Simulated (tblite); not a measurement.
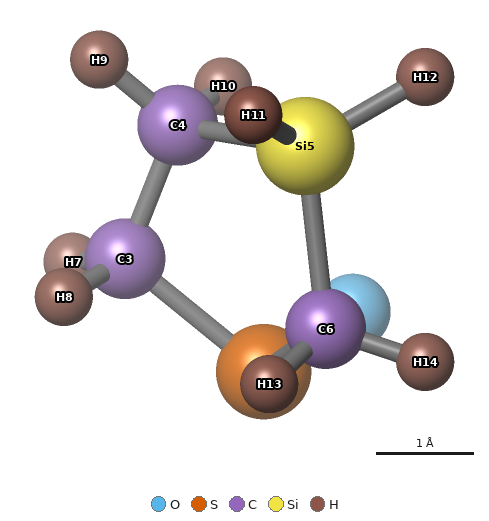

Fig. 1: The input geometry (ball-and-stick view, seen at a tilt; atoms are numbered from 1 in the order of the input).

# Run report: C₃H₈OSSi, relaxed scan

- system: C₃H₈OSSi
- method: GFN2-xTB relaxed scan under a harmonic restraint, gas phase (tblite 0.8.0)

**Input file**
```
{"job": {"xc": "GFN2-xTB", "basis": "xTB", "coordinate": [["t", [5, 1, 2, 3], 1.0]], "kind": "drive"}, "charge": 0, "multiplicity": 1}
O     -0.452233     0.905005     2.103810
S     -1.227307     0.895641     0.861521
C     -1.150643    -0.847857     0.237088
C      0.306765    -1.265994     0.177963
Si     1.273594     0.175076    -0.614633
C     -0.078715     1.503340    -0.445145
H     -1.738774    -1.463735     0.917042
H     -1.624587    -0.838583    -0.743061
H      0.410697    -2.214684    -0.348254
H      0.659977    -1.423480     1.197830
H      1.540126    -0.069715    -2.036188
H      2.480395     0.526927     0.126831
H     -0.679128     1.643420    -1.340400
H      0.279155     2.474165    -0.116571
```

The first line tells a small driver script what to run in tblite; the rest is the geometry in Å.

Hardware: 1 CPU thread, shared host.

Launched with:
```bash
OMP_NUM_THREADS=1 python <driver script> task.json out
```

**The program's output**
```
point  coordinate     E/eV
  0     41.600     -531.06613
  1     28.000     -530.99177
  2     14.200     -530.92255
  3      0.100     -530.88792
  4    -14.000     -530.90191
  5    -27.900     -530.95470
  6    -41.500     -531.01532
  7    -54.500     -531.04134
```

**Results in brief**

```tsv
quantity	value
outcome	converged
wall time	1.3 s
peak memory	0.19 GiB
```

Hardware: one thread of AMD EPYC 7R13. The machine was shared with other jobs.
